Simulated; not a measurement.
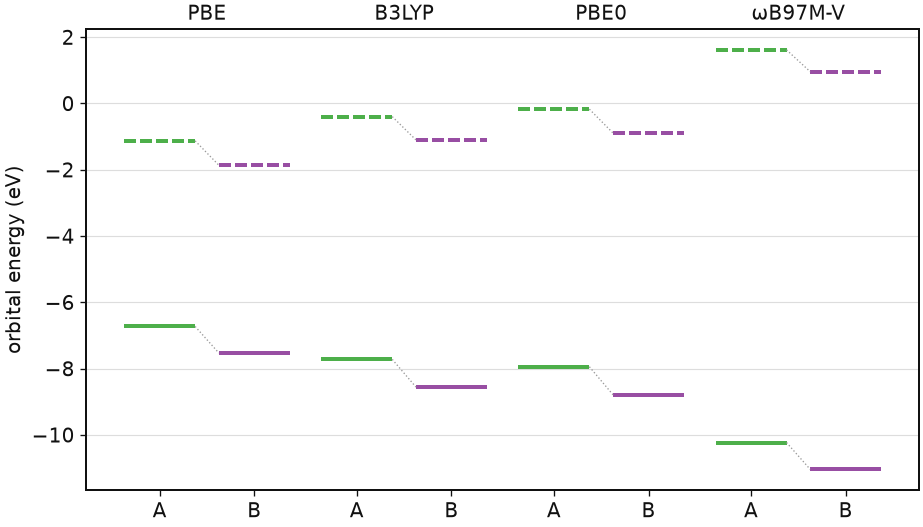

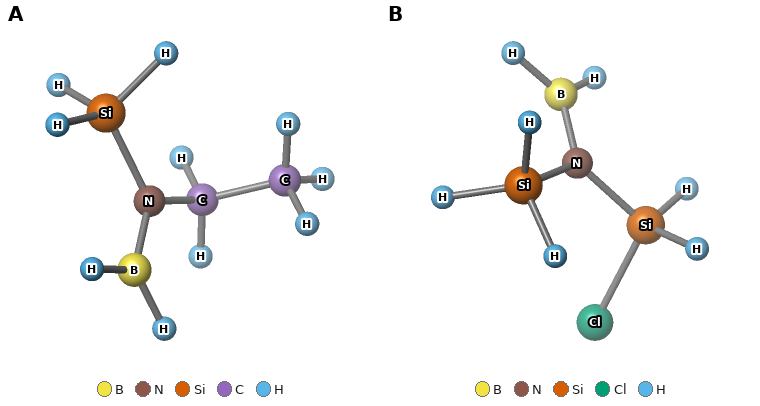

One change: A, C₂H₁₀BNSi (SMILES BN([SiH3])CC), becomes B, BSi₂NH₇Cl (SMILES BN([SiH3])[SiH2]Cl). C₂H₅ on N is replaced by SiH₂Cl (bound through Si). HOMO (solid) and LUMO (dashed) computed in def2-TZVPP at PBE0-D4/def2-TZVP geometries, both minima by their frequencies, gas phase. Empty levels above zero depend strongly on the basis.

**What does the change do to HOMO and LUMO?**

PBE: the HOMO falls by 0.80 eV, the LUMO falls by 0.73 eV, and the separation goes from 5.60 to 5.67 eV. B3LYP: the HOMO falls by 0.83 eV, the LUMO falls by 0.70 eV, and the separation goes from 7.32 to 7.46 eV. PBE0: the HOMO falls by 0.85 eV, the LUMO falls by 0.72 eV, and the separation goes from 7.77 to 7.90 eV. ωB97M-V: the HOMO falls by 0.81 eV, the LUMO falls by 0.66 eV, and the separation goes from 11.85 to 12.00 eV.

**Do the functionals agree on the effect?**

They agree on the direction for both levels; the HOMO shift lies between −0.85 and −0.80 eV and the LUMO shift between −0.73 and −0.66 eV, while the separations themselves differ by up to 6.3 eV between functionals.

Known limits of this run: one conformer of each flexible molecule.
